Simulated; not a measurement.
TaO3: single-point calculation

- system: TaO3 (slab, 4 atoms in the cell)
- method: DFT, PBE, dispersion d3bj, plane waves, PAW, PAW set soft_1

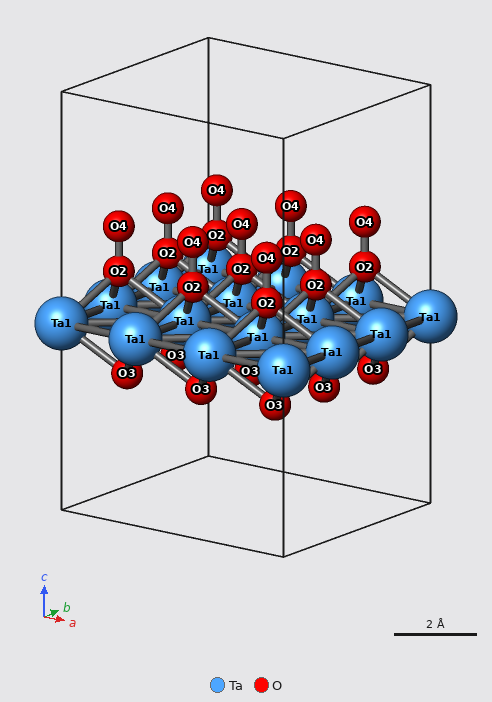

The structure (ball-and-stick view of the 3 × 3 repeat of the cell, with the vacuum cut short, seen slightly off an axis; atoms are numbered from 1 in the order of the input). An atom can appear more than once, as a periodic image.

Input file:
```yaml
crystal:
  lattice:
    - [3.0283507987, 0.0, 0.0]
    - [-1.5141753994, 2.6226287233, 0.0]
    - [0.0, 0.0, 19.2525760668]
  atoms:
    - { symbol: Ta, position: [0.0, 0.0, 0.266265045] }
    - { symbol: O, position: [0.3333333333, 0.6666666667, 0.3247656856] }
    - { symbol: O, position: [0.6666666667, 0.3333333333, 0.2077644044] }
    - { symbol: O, position: [0.3333333333, 0.6666666667, 0.3824203079], spin: 2.0 }
basis:
  ecutwfc: 420
kpoints:
  mp_grid: { grid: [9, 9, 1] }
hamiltonian:
  xc: pbe
  pseudopotentials: { kind: paw, paw: { folder: soft_1 } }
  dispersion: d3bj
scf:
  occupations: { method: gaussian, width: 0.1 }
  max_iter: 60
output:
  forces: true
  eigenvalues: true
magnetization:
  spin_polarized: "yes please"
efield:
  axis: 3
  dipole_correction: true
  ramp_width: 0.04
```

Command:
```bash
dft run input.yaml --threads 1 --pin off --max-ram 3072MiB --backend cpu --events-out ev --progress --plain --runs-dir out
```

The program's output:
```
Error: YAML parse error: error: line 26 column 19: invalid boolean (strict mode expects true/false)
  --> <input>:26:19
   |
24 |   eigenvalues: true
25 | magnetization:
26 |   spin_polarized: "yes please"
   |                   ^ invalid boolean (strict mode expects true/false)
27 | efield:
28 |   axis: 3
   |
```

What the run reported:

```csv
quantity,value
outcome,refused by the program
hardware,"1 thread of Arm Neoverse V1, 24 GiB of memory available, shared host"
```

What went wrong:

A setting was made wrong on purpose: a value of the wrong type (`magnetization.spin_polarized`). The program refused the input: “YAML parse error: error: line 26 column 19: invalid boolean (strict mode expects true/false) --> <input>:26:19 | 24 | eigenvalues: true 25 | magnetization: 26 | spin_polarized: "yes please" | ^ invalid boolean (strict mode expects true/false) 27 | efield: 28 | axis: 3 |”

Timing: the run behind this (4 atoms in its input) lasted 0.03 s of wall time on one thread of Arm Neoverse V1. The machine was shared, and the program was a development build.
